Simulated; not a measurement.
## Electronic structure of BBrF$_{2}$ (SMILES FB(F)Br) in real space

The calculation's input:

```
crystal:
  periodic: [false, false, false]
  atoms:
    - symbol: B
      position_ang: [-0.113275, -0.078000, -0.027512]
    - symbol: Br
      position_ang: [1.569836, 0.755132, 0.269898]
    - symbol: F
      position_ang: [-0.201604, -1.381410, -0.118239]
    - symbol: F
      position_ang: [-1.199557, 0.643979, -0.144347]
basis:
  gaussian: {orbitals: def2-TZVPD}
hamiltonian: {xc: pbe0}
output: {forces: true, orbitals: {seedname: orbitals}}
```

Run with:

```sh
dft run input.yaml --threads 2 --pin off --max-ram 5220MiB --events-out events.jsonl --progress --plain --runs-dir runs
```

Geometry: PBE0-D4/def2-SVP.

These are results of an electronic-structure code, isolated molecule in a Gaussian basis; Kohn-Sham density functional theory, functional PBE0, not measurements.

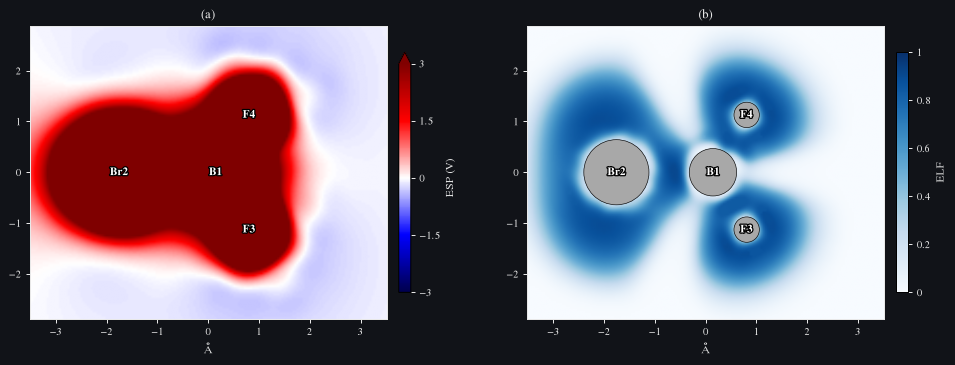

Figure 1. (a) electrostatic potential; (b) electron localisation function on the molecular plane. Grey discs cover the atomic cores in the ELF map.

> What do the fields say about this system?

- The section cuts through B, Br and F sites.
- B–F (1.31 Å): the ELF peaks at about 0.85 between the atoms: a polar covalent bond.
- B–Br (1.90 Å): the ELF peaks at about 0.90 between the atoms; a polar covalent bond.
- The ELF also peaks beside F3, Br2 and F4, away from the bonds: lone-pair regions.
- In this plane, outside the dense part of the molecule, the potential is most negative (−0.4 V) near F3 and F4.

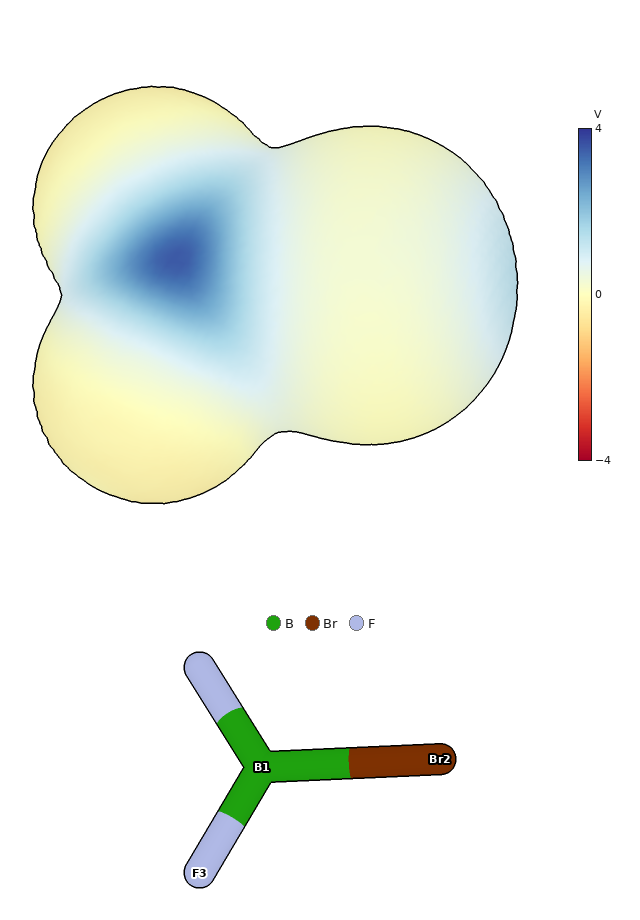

Figure 2. The electrostatic potential painted on the density surface at 0.004 e/bohr³, seen at a tilt; red is negative and blue positive. The bare structure is drawn below in the same view.

> Which sites attract a positive test charge, and which a negative one?

A positive charge is drawn to the negative regions and a negative charge to the positive ones. The most negative region (about −0.3 V) lies over F3 and F4, the most positive (about +3.4 V) over B1. Br2 shows a σ-hole: about +1.3 V at the tip opposite its bond, against about +0.2 V on its flanks.

> What dipole moment does the calculation give?

Its dipole moment is 0.29 D.

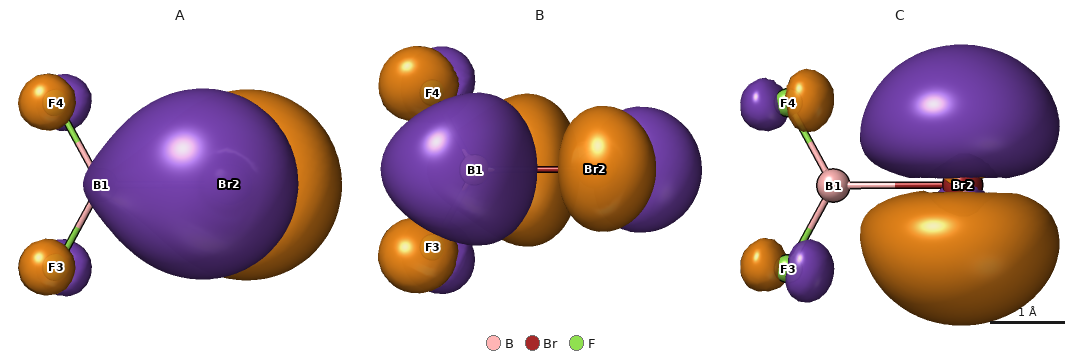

Figure 3. Three frontier orbitals at ±0.1 Å⁻³ᐟ² (orange and purple are the two phases), in no order.

> Which picture is the HOMO−1, the HOMO and the LUMO?

A is the HOMO−1 (−9.44 eV). By Hirshfeld shares it lies mainly on Br2 (about 90 %); it changes sign across the molecular plane (π type). C is the HOMO (−9.11 eV). By Hirshfeld shares it lies mainly on Br2 (about 90 %); it is symmetric in the molecular plane (an in-plane orbital: σ, lone-pair or in-plane π type); largely a lone pair of Br2. B is the LUMO (−0.48 eV). It lies mainly on B1 (about 50 %), Br2 (about 25 %), F3 (about 10 %) and F4 (about 10 %); it changes sign across the molecular plane (π type); π-antibonding (a node) across B1–Br2.

> What is the HOMO–LUMO gap?

8.63 eV between the orbital energies.

The run behind this (4 atoms in its input) took 4.2 s of wall time on 2 threads of Arm Neoverse V1. The host was shared, so the time is rough. The program was a development build.
